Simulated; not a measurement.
## Molecular dynamics, with input and output: TaN2H5OF2 (part 1 of 5)

The run: molecular dynamics of TaN2H5OF2. Method and program: RKS B3LYP-D4/def2-SVP.

One setting was made poor on purpose. It belongs to a series of runs on one base structure; here: dynamics from the start. Figures and captions count atoms from 1; the log counts them from 0 in places.

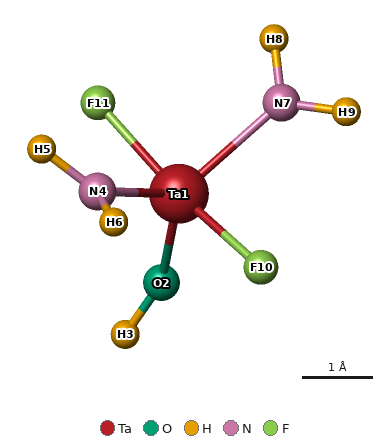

Fig. 1: The input geometry (ball-and-stick view, seen at a tilt; atoms are numbered from 1 in the order of the input). Sticks mark near contacts.

Results in brief

| quantity | value |
| --- | --- |
| outcome | finished |
| mean temperature over the second half | 298 K |
| trajectory | 150 steps, 75 fs |
| ensemble | nvt_nose_hoover |
| temperature in the input | 300.0 K |
| time step | 0.5 fs |
| potential energy (last step) | −12093.4620 eV |
| mean-field energy (last step) | −12093.1511 eV |
| largest force (length of the vector) (last step) | 1.927 eV/Å |
| hardware | 2 threads of Arm Neoverse V1, 24 GiB of memory available, shared host |
| wall time | 14 min (CPU time 27 min) |
| peak memory | 0.32 GiB |

Remarks

A deliberately poor setting: thermostat time. So short a trajectory is not equilibrated.

The input
```yaml
crystal:
  periodic: [false, false, false]
  atoms:
    - { symbol: Ta, position_ang: [0.500719, -0.072752, 0.044237] }
    - { symbol: O, position_ang: [2.397412, -0.235424, 0.059711] }
    - { symbol: H, position_ang: [3.179808, -0.299653, 0.614762] }
    - { symbol: "N", position_ang: [-0.541457, 0.008866, 1.740802] }
    - { symbol: H, position_ang: [-0.994093, -0.796802, 2.166745] }
    - { symbol: H, position_ang: [-0.84705, 0.875905, 2.176976] }
    - { symbol: "N", position_ang: [-0.413969, 0.014273, -1.725552] }
    - { symbol: H, position_ang: [-0.793954, -0.793339, -2.213568] }
    - { symbol: H, position_ang: [-0.643749, 0.879337, -2.208943] }
    - { symbol: F, position_ang: [0.46528, 1.832828, 0.076563] }
    - { symbol: F, position_ang: [0.138155, -1.944038, 0.058568] }
basis:
  gaussian: { orbitals: def2-SVP }
hamiltonian:
  xc: b3lyp
  dispersion: d4
md:
  timestep: 0.5
  n_steps: 150
  ensemble: nvt_nose_hoover
  temperature: 300.0
  initial_velocities: maxwell_boltzmann
  seed: 586059
  nose_hoover: { tau: 1.0, chain_length: 1 }
```

Command:
```bash
dft run input.yaml --threads 2 --pin off --max-ram 3072MiB --backend cpu --events-out ev --progress --plain --runs-dir out
```

The program's output
```
Engine: dft, aarch64-unknown-linux-gnu
Functional definition: B3LYP
  parameter a0 = 0.2
  parameter ax = 0.72
  parameter ac = 0.81
  exchange = (1 - a0 - ax)*slater_x + ax*b88_x + a0*exact_x
  correlation = (1 - ac)*vwn_rpa_c + ac*lyp_c
1364 factors; integrals over basis functions are off by at most 2.7e-4 eV
mean field evaluation 1: about -12072.6845 eV, gradient 1.1e2 eV
mean field evaluation 2: about -11950.2887 eV, gradient 2.4e2 eV
mean field evaluation 4: about -12093.4503 eV, gradient 9.4e0 eV
mean field evaluation 8: about -12093.6505 eV, gradient 3.8e-1 eV
mean field evaluation 16: about -12093.6507 eV, gradient 6.8e-5 eV
mean field -12093.65073795 eV, -444.4334672488 hartree, gradient 2.6e-5 eV, S^2 0.000000; 0 other end points of the search recorded, 0 dependent functions left out
the calculation of the forces begins
reference -12093.65105890 eV, -444.4334790434 hartree; 29, 29 occupied and 98, 98 virtual orbitals, 1364 factors
md step     0: t =     0.00 fs  T =   300.0 K  F+E_penalty+E_count = -12093.96442616 eV  E_kin = 0.349002 eV  conserved = -12093.61542416 eV  (29 SCF iters)
these checks for a lower state are left out or cut short: starts, cluster_reference, orbital_swaps, neighbouring_geometries, increment
1364 factors; integrals over basis functions are off by at most 2.6e-4 eV
mean field -12093.64716333 eV, -444.4333358837 hartree, gradient 9.1e-6 eV, S^2 0.000000; 0 other end points of the search recorded, 0 dependent functions left out
the calculation of the forces begins
reference -12093.64748450 eV, -444.4333476865 hartree; 29, 29 occupied and 98, 98 virtual orbitals, 1364 factors
md step     1: t =     0.50 fs  T =   297.1 K  F+E_penalty+E_count = -12093.96068917 eV  E_kin = 0.345587 eV  conserved = -12093.61532518 eV  (34 SCF iters, 3 dispersion substeps)
[... from here on the SCF iterations and repeated set-up lines of each step are left out, up to the last step ...]
md step     2: t =     1.00 fs  T =   290.9 K  F+E_penalty+E_count = -12093.95110673 eV  E_kin = 0.338402 eV  conserved = -12093.61508716 eV  (34 SCF iters, 3 dispersion substeps)
md step     3: t =     1.50 fs  T =   287.1 K  F+E_penalty+E_count = -12093.93924026 eV  E_kin = 0.333946 eV  conserved = -12093.61482208 eV  (34 SCF iters, 3 dispersion substeps)
md step     4: t =     2.00 fs  T =   290.4 K  F+E_penalty+E_count = -12093.92900670 eV  E_kin = 0.337889 eV  conserved = -12093.61465054 eV  (32 SCF iters, 3 dispersion substeps)
md step     5: t =     2.50 fs  T =   301.9 K  F+E_penalty+E_count = -12093.92296856 eV  E_kin = 0.351234 eV  conserved = -12093.61464487 eV  (32 SCF iters, 3 dispersion substeps)
md step     6: t =     3.00 fs  T =   316.5 K  F+E_penalty+E_count = -12093.92128235 eV  E_kin = 0.368224 eV  conserved = -12093.61479345 eV  (32 SCF iters, 3 dispersion substeps)
md step     7: t =     3.50 fs  T =   324.9 K  F+E_penalty+E_count = -12093.92170809 eV  E_kin = 0.377963 eV  conserved = -12093.61501034 eV  (32 SCF iters, 3 dispersion substeps)
md step     8: t =     4.00 fs  T =   319.6 K  F+E_penalty+E_count = -12093.92087398 eV  E_kin = 0.371749 eV  conserved = -12093.61518579 eV  (32 SCF iters, 3 dispersion substeps)
md step     9: t =     4.50 fs  T =   301.7 K  F+E_penalty+E_count = -12093.91621221 eV  E_kin = 0.350975 eV  conserved = -12093.61524542 eV  (32 SCF iters, 3 dispersion substeps)
md step    10: t =     5.00 fs  T =   280.5 K  F+E_penalty+E_count = -12093.90719860 eV  E_kin = 0.326259 eV  conserved = -12093.61517525 eV  (34 SCF iters, 3 dispersion substeps)
md step    11: t =     5.50 fs  T =   266.2 K  F+E_penalty+E_count = -12093.89521424 eV  E_kin = 0.309677 eV  conserved = -12093.61501027 eV  (34 SCF iters, 3 dispersion substeps)
md step    12: t =     6.00 fs  T =   266.1 K  F+E_penalty+E_count = -12093.88267695 eV  E_kin = 0.309509 eV  conserved = -12093.61481297 eV  (33 SCF iters, 3 dispersion substeps)
md step    13: t =     6.50 fs  T =   282.8 K  F+E_penalty+E_count = -12093.87222076 eV  E_kin = 0.329032 eV  conserved = -12093.61465813 eV  (32 SCF iters, 3 dispersion substeps)
md step    14: t =     7.00 fs  T =   313.2 K  F+E_penalty+E_count = -12093.86596741 eV  E_kin = 0.364375 eV  conserved = -12093.61461551 eV  (32 SCF iters, 3 dispersion substeps)
md step    15: t =     7.50 fs  T =   344.0 K  F+E_penalty+E_count = -12093.86459710 eV  E_kin = 0.400163 eV  conserved = -12093.61471848 eV  (32 SCF iters, 3 dispersion substeps)
md step    16: t =     8.00 fs  T =   354.8 K  F+E_penalty+E_count = -12093.86652292 eV  E_kin = 0.412785 eV  conserved = -12093.61492674 eV  (32 SCF iters, 3 dispersion substeps)
md step    17: t =     8.50 fs  T =   335.5 K  F+E_penalty+E_count = -12093.86840876 eV  E_kin = 0.390308 eV  conserved = -12093.61513322 eV  (30 SCF iters, 3 dispersion substeps)
md step    18: t =     9.00 fs  T =   297.6 K  F+E_penalty+E_count = -12093.86731759 eV  E_kin = 0.346258 eV  conserved = -12093.61523961 eV  (33 SCF iters, 3 dispersion substeps)
md step    19: t =     9.50 fs  T =   261.9 K  F+E_penalty+E_count = -12093.86236038 eV  E_kin = 0.304667 eV  conserved = -12093.61522209 eV  (34 SCF iters, 3 dispersion substeps)
md step    20: t =    10.00 fs  T =   242.2 K  F+E_penalty+E_count = -12093.85440870 eV  E_kin = 0.281714 eV  conserved = -12093.61512154 eV  (34 SCF iters, 3 dispersion substeps)
md step    21: t =    10.50 fs  T =   244.3 K  F+E_penalty+E_count = -12093.84495770 eV  E_kin = 0.284206 eV  conserved = -12093.61499987 eV  (34 SCF iters, 3 dispersion substeps)
md step    22: t =    11.00 fs  T =   269.8 K  F+E_penalty+E_count = -12093.83532348 eV  E_kin = 0.313923 eV  conserved = -12093.61490861 eV  (32 SCF iters, 3 dispersion substeps)
md step    23: t =    11.50 fs  T =   314.3 K  F+E_penalty+E_count = -12093.82628970 eV  E_kin = 0.365636 eV  conserved = -12093.61487438 eV  (32 SCF iters, 3 dispersion substeps)
md step    24: t =    12.00 fs  T =   359.3 K  F+E_penalty+E_count = -12093.81798728 eV  E_kin = 0.417997 eV  conserved = -12093.61489316 eV  (32 SCF iters, 3 dispersion substeps)
md step    25: t =    12.50 fs  T =   374.7 K  F+E_penalty+E_count = -12093.81004288 eV  E_kin = 0.435854 eV  conserved = -12093.61493714 eV  (32 SCF iters, 3 dispersion substeps)
md step    26: t =    13.00 fs  T =   347.0 K  F+E_penalty+E_count = -12093.80208186 eV  E_kin = 0.403669 eV  conserved = -12093.61497898 eV  (32 SCF iters, 3 dispersion substeps)
md step    27: t =    13.50 fs  T =   297.4 K  F+E_penalty+E_count = -12093.79410807 eV  E_kin = 0.345921 eV  conserved = -12093.61500974 eV  (33 SCF iters, 3 dispersion substeps)
md step    28: t =    14.00 fs  T =   254.8 K  F+E_penalty+E_count = -12093.78629005 eV  E_kin = 0.296452 eV  conserved = -12093.61503183 eV  (34 SCF iters, 3 dispersion substeps)
md step    29: t =    14.50 fs  T =   234.1 K  F+E_penalty+E_count = -12093.77857859 eV  E_kin = 0.272295 eV  conserved = -12093.61504475 eV  (34 SCF iters, 3 dispersion substeps)
md step    30: t =    15.00 fs  T =   238.7 K  F+E_penalty+E_count = -12093.77060733 eV  E_kin = 0.277660 eV  conserved = -12093.61504069 eV  (34 SCF iters, 3 dispersion substeps)
md step    31: t =    15.50 fs  T =   268.5 K  F+E_penalty+E_count = -12093.76183029 eV  E_kin = 0.312303 eV  conserved = -12093.61500517 eV  (34 SCF iters, 3 dispersion substeps)
md step    32: t =    16.00 fs  T =   317.6 K  F+E_penalty+E_count = -12093.75185034 eV  E_kin = 0.369479 eV  conserved = -12093.61492411 eV  (34 SCF iters, 3 dispersion substeps)
md step    33: t =    16.50 fs  T =   365.7 K  F+E_penalty+E_count = -12093.74101445 eV  E_kin = 0.425491 eV  conserved = -12093.61479866 eV  (34 SCF iters, 3 dispersion substeps)
md step    34: t =    17.00 fs  T =   380.9 K  F+E_penalty+E_count = -12093.73097352 eV  E_kin = 0.443075 eV  conserved = -12093.61466508 eV  (34 SCF iters, 3 dispersion substeps)
md step    35: t =    17.50 fs  T =   351.2 K  F+E_penalty+E_count = -12093.72415862 eV  E_kin = 0.408558 eV  conserved = -12093.61459015 eV  (30 SCF iters, 3 dispersion substeps)
md step    36: t =    18.00 fs  T =   301.1 K  F+E_penalty+E_count = -12093.72202987 eV  E_kin = 0.350284 eV  conserved = -12093.61462208 eV  (33 SCF iters, 3 dispersion substeps)
md step    37: t =    18.50 fs  T =   260.2 K  F+E_penalty+E_count = -12093.72406356 eV  E_kin = 0.302746 eV  conserved = -12093.61475265 eV  (34 SCF iters, 3 dispersion substeps)
md step    38: t =    19.00 fs  T =   241.5 K  F+E_penalty+E_count = -12093.72833351 eV  E_kin = 0.280990 eV  conserved = -12093.61492763 eV  (33 SCF iters, 3 dispersion substeps)
md step    39: t =    19.50 fs  T =   246.3 K  F+E_penalty+E_count = -12093.73247307 eV  E_kin = 0.286558 eV  conserved = -12093.61507647 eV  (34 SCF iters, 3 dispersion substeps)
md step    40: t =    20.00 fs  T =   271.7 K  F+E_penalty+E_count = -12093.73428932 eV  E_kin = 0.316060 eV  conserved = -12093.61513619 eV  (34 SCF iters, 3 dispersion substeps)
md step    41: t =    20.50 fs  T =   310.0 K  F+E_penalty+E_count = -12093.73228049 eV  E_kin = 0.360615 eV  conserved = -12093.61507229 eV  (34 SCF iters, 3 dispersion substeps)
md step    42: t =    21.00 fs  T =   344.9 K  F+E_penalty+E_count = -12093.72637498 eV  E_kin = 0.401200 eV  conserved = -12093.61490031 eV  (34 SCF iters, 3 dispersion substeps)
md step    43: t =    21.50 fs  T =   356.0 K  F+E_penalty+E_count = -12093.71851968 eV  E_kin = 0.414157 eV  conserved = -12093.61469071 eV  (34 SCF iters, 3 dispersion substeps)
md step    44: t =    22.00 fs  T =   337.2 K  F+E_penalty+E_count = -12093.71203779 eV  E_kin = 0.392271 eV  conserved = -12093.61453630 eV  (34 SCF iters, 3 dispersion substeps)
md step    45: t =    22.50 fs  T =   303.5 K  F+E_penalty+E_count = -12093.70966250 eV  E_kin = 0.353122 eV  conserved = -12093.61450186 eV  (32 SCF iters, 3 dispersion substeps)
md step    46: t =    23.00 fs  T =   274.9 K  F+E_penalty+E_count = -12093.71202749 eV  E_kin = 0.319815 eV  conserved = -12093.61460021 eV  (34 SCF iters, 3 dispersion substeps)
md step    47: t =    23.50 fs  T =   261.8 K  F+E_penalty+E_count = -12093.71766744 eV  E_kin = 0.304554 eV  conserved = -12093.61479956 eV  (34 SCF iters, 3 dispersion substeps)
md step    48: t =    24.00 fs  T =   265.5 K  F+E_penalty+E_count = -12093.72373171 eV  E_kin = 0.308843 eV  conserved = -12093.61503557 eV  (34 SCF iters, 3 dispersion substeps)
md step    49: t =    24.50 fs  T =   281.8 K  F+E_penalty+E_count = -12093.72670225 eV  E_kin = 0.327805 eV  conserved = -12093.61521886 eV  (34 SCF iters, 3 dispersion substeps)
md step    50: t =    25.00 fs  T =   302.5 K  F+E_penalty+E_count = -12093.72335058 eV  E_kin = 0.351894 eV  conserved = -12093.61524864 eV  (34 SCF iters, 3 dispersion substeps)
md step    51: t =    25.50 fs  T =   317.4 K  F+E_penalty+E_count = -12093.71235003 eV  E_kin = 0.369218 eV  conserved = -12093.61505748 eV  (34 SCF iters, 3 dispersion substeps)
md step    52: t =    26.00 fs  T =   319.9 K  F+E_penalty+E_count = -12093.69592939 eV  E_kin = 0.372165 eV  conserved = -12093.61468218 eV  (34 SCF iters, 3 dispersion substeps)
md step    53: t =    26.50 fs  T =   312.4 K  F+E_penalty+E_count = -12093.67969450 eV  E_kin = 0.363459 eV  conserved = -12093.61429436 eV  (32 SCF iters, 3 dispersion substeps)
md step    54: t =    27.00 fs  T =   303.5 K  F+E_penalty+E_count = -12093.66969748 eV  E_kin = 0.353075 eV  conserved = -12093.61411287 eV  (34 SCF iters, 3 dispersion substeps)
md step    55: t =    27.50 fs  T =   299.9 K  F+E_penalty+E_count = -12093.66875168 eV  E_kin = 0.348916 eV  conserved = -12093.61424556 eV  (34 SCF iters, 3 dispersion substeps)
md step    56: t =    28.00 fs  T =   301.9 K  F+E_penalty+E_count = -12093.67483546 eV  E_kin = 0.351183 eV  conserved = -12093.61460700 eV  (34 SCF iters, 3 dispersion substeps)
md step    57: t =    28.50 fs  T =   304.1 K  F+E_penalty+E_count = -12093.68247339 eV  E_kin = 0.353808 eV  conserved = -12093.61498401 eV  (34 SCF iters, 3 dispersion substeps)
md step    58: t =    29.00 fs  T =   301.2 K  F+E_penalty+E_count = -12093.68597986 eV  E_kin = 0.350409 eV  conserved = -12093.61518308 eV  (34 SCF iters, 3 dispersion substeps)
md step    59: t =    29.50 fs  T =   292.4 K  F+E_penalty+E_count = -12093.68246705 eV  E_kin = 0.340106 eV  conserved = -12093.61513760 eV  (34 SCF iters, 3 dispersion substeps)
md step    60: t =    30.00 fs  T =   282.4 K  F+E_penalty+E_count = -12093.67281844 eV  E_kin = 0.328483 eV  conserved = -12093.61490825 eV  (34 SCF iters, 3 dispersion substeps)
md step    61: t =    30.50 fs  T =   278.3 K  F+E_penalty+E_count = -12093.66055681 eV  E_kin = 0.323702 eV  conserved = -12093.61461585 eV  (34 SCF iters, 3 dispersion substeps)
md step    62: t =    31.00 fs  T =   285.3 K  F+E_penalty+E_count = -12093.64997410 eV  E_kin = 0.331915 eV  conserved = -12093.61437748 eV  (34 SCF iters, 3 dispersion substeps)
md step    63: t =    31.50 fs  T =   304.1 K  F+E_penalty+E_count = -12093.64459669 eV  E_kin = 0.353777 eV  conserved = -12093.61427504 eV  (34 SCF iters, 3 dispersion substeps)
md step    64: t =    32.00 fs  T =   327.8 K  F+E_penalty+E_count = -12093.64605869 eV  E_kin = 0.381328 eV  conserved = -12093.61434323 eV  (34 SCF iters, 3 dispersion substeps)
md step    65: t =    32.50 fs  T =   342.4 K  F+E_penalty+E_count = -12093.65328007 eV  E_kin = 0.398350 eV  conserved = -12093.61456038 eV  (34 SCF iters, 3 dispersion substeps)
md step    66: t =    33.00 fs  T =   335.9 K  F+E_penalty+E_count = -12093.66256479 eV  E_kin = 0.390726 eV  conserved = -12093.61484880 eV  (34 SCF iters, 3 dispersion substeps)
md step    67: t =    33.50 fs  T =   309.6 K  F+E_penalty+E_count = -12093.66929783 eV  E_kin = 0.360125 eV  conserved = -12093.61509761 eV  (34 SCF iters, 3 dispersion substeps)
md step    68: t =    34.00 fs  T =   277.0 K  F+E_penalty+E_count = -12093.67027963 eV  E_kin = 0.322298 eV  conserved = -12093.61521165 eV  (34 SCF iters, 3 dispersion substeps)
md step    69: t =    34.50 fs  T =   252.3 K  F+E_penalty+E_count = -12093.66481877 eV  E_kin = 0.293470 eV  conserved = -12093.61515314 eV  (34 SCF iters, 3 dispersion substeps)
md step    70: t =    35.00 fs  T =   243.7 K  F+E_penalty+E_count = -12093.65430670 eV  E_kin = 0.283501 eV  conserved = -12093.61495303 eV  (34 SCF iters, 3 dispersion substeps)
md step    71: t =    35.50 fs  T =   255.8 K  F+E_penalty+E_count = -12093.64130943 eV  E_kin = 0.297533 eV  conserved = -12093.61469853 eV  (34 SCF iters, 3 dispersion substeps)
md step    72: t =    36.00 fs  T =   289.5 K  F+E_penalty+E_count = -12093.62874594 eV  E_kin = 0.336774 eV  conserved = -12093.61450780 eV  (31 SCF iters, 3 dispersion substeps)
md step    73: t =    36.50 fs  T =   336.8 K  F+E_penalty+E_count = -12093.61891697 eV  E_kin = 0.391869 eV  conserved = -12093.61448489 eV  (34 SCF iters, 3 dispersion substeps)
md step    74: t =    37.00 fs  T =   372.9 K  F+E_penalty+E_count = -12093.61218504 eV  E_kin = 0.433847 eV  conserved = -12093.61464559 eV  (33 SCF iters, 3 dispersion substeps)
md step    75: t =    37.50 fs  T =   368.8 K  F+E_penalty+E_count = -12093.60642025 eV  E_kin = 0.429019 eV  conserved = -12093.61487524 eV  (33 SCF iters, 3 dispersion substeps)
md step    76: t =    38.00 fs  T =   325.4 K  F+E_penalty+E_count = -12093.59885009 eV  E_kin = 0.378500 eV  conserved = -12093.61502141 eV  (32 SCF iters, 3 dispersion substeps)
md step    77: t =    38.50 fs  T =   272.6 K  F+E_penalty+E_count = -12093.58859722 eV  E_kin = 0.317172 eV  conserved = -12093.61502816 eV  (32 SCF iters, 3 dispersion substeps)
md step    78: t =    39.00 fs  T =   236.1 K  F+E_penalty+E_count = -12093.57678474 eV  E_kin = 0.274676 eV  conserved = -12093.61493555 eV  (32 SCF iters, 3 dispersion substeps)
md step    79: t =    39.50 fs  T =   225.8 K  F+E_penalty+E_count = -12093.56512489 eV  E_kin = 0.262723 eV  conserved = -12093.61480792 eV  (34 SCF iters, 3 dispersion substeps)
md step    80: t =    40.00 fs  T =   245.0 K  F+E_penalty+E_count = -12093.55504168 eV  E_kin = 0.285035 eV  conserved = -12093.61469456 eV  (34 SCF iters, 3 dispersion substeps)
md step    81: t =    40.50 fs  T =   293.8 K  F+E_penalty+E_count = -12093.54748149 eV  E_kin = 0.341766 eV  conserved = -12093.61462298 eV  (33 SCF iters, 3 dispersion substeps)
md step    82: t =    41.00 fs  T =   359.2 K  F+E_penalty+E_count = -12093.54286147 eV  E_kin = 0.417915 eV  conserved = -12093.61459884 eV  (33 SCF iters, 3 dispersion substeps)
md step    83: t =    41.50 fs  T =   402.3 K  F+E_penalty+E_count = -12093.54098306 eV  E_kin = 0.467998 eV  conserved = -12093.61460973 eV  (33 SCF iters, 3 dispersion substeps)
md step    84: t =    42.00 fs  T =   385.0 K  F+E_penalty+E_count = -12093.54119139 eV  E_kin = 0.447854 eV  conserved = -12093.61464299 eV  (33 SCF iters, 3 dispersion substeps)
md step    85: t =    42.50 fs  T =   322.9 K  F+E_penalty+E_count = -12093.54279792 eV  E_kin = 0.375614 eV  conserved = -12093.61469999 eV  (32 SCF iters, 3 dispersion substeps)
md step    86: t =    43.00 fs  T =   261.4 K  F+E_penalty+E_count = -12093.54520761 eV  E_kin = 0.304092 eV  conserved = -12093.61478104 eV  (33 SCF iters, 3 dispersion substeps)
md step    87: t =    43.50 fs  T =   225.3 K  F+E_penalty+E_count = -12093.54774154 eV  E_kin = 0.262061 eV  conserved = -12093.61487642 eV  (33 SCF iters, 3 dispersion substeps)
md step    88: t =    44.00 fs  T =   218.5 K  F+E_penalty+E_count = -12093.54949111 eV  E_kin = 0.254195 eV  conserved = -12093.61496876 eV  (34 SCF iters, 3 dispersion substeps)
md step    89: t =    44.50 fs  T =   240.0 K  F+E_penalty+E_count = -12093.54920430 eV  E_kin = 0.279159 eV  conserved = -12093.61503372 eV  (33 SCF iters, 3 dispersion substeps)
```
